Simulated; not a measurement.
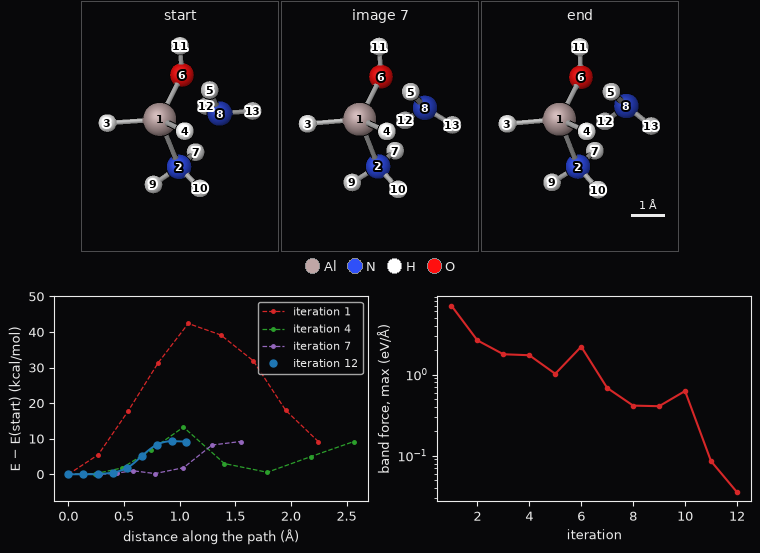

NEB run on AlN2H9O. Images are numbered from 0 (start) to 8 (end). The plot follows the band through its iterations. Style: ball-and-stick. Shown from a free direction.

Theory: RKS PBE0-D4/def2-SVP. Settings: 7 movable images; climbing image; force threshold 0.05 eV/Å; iteration limit 60; starting path through a guess of the saddle point.

Did the band converge, and can the barrier be trusted?

Answer. The result is final at these settings. The band converged in 12 iterations. The largest component of the band force went from 7.1 to 0.036 eV/Å. The climbing image converged on the top of the path. Its vibrational analysis gives one imaginary mode (402i cm⁻¹), as a transition state must have. So low a barrier is close to what the force threshold can resolve. The first iteration put the highest image at 42.4 kcal/mol. The highest point, image 7, lies 9.3 kcal/mol above the start and 0.1 kcal/mol above the end; the end is at +9.2 kcal/mol relative to the start.

Wall time of the runs: PBE0-D4/def2-SVP vibrational analysis, 78 s; PBE0-D4/def2-SVP path search (13 atoms), 2 min. They ran on 2 threads of Intel Xeon 6975P-C (Granite Rapids). This isn't a like-for-like benchmark. The hosts were shared with other jobs. The program was a development build.
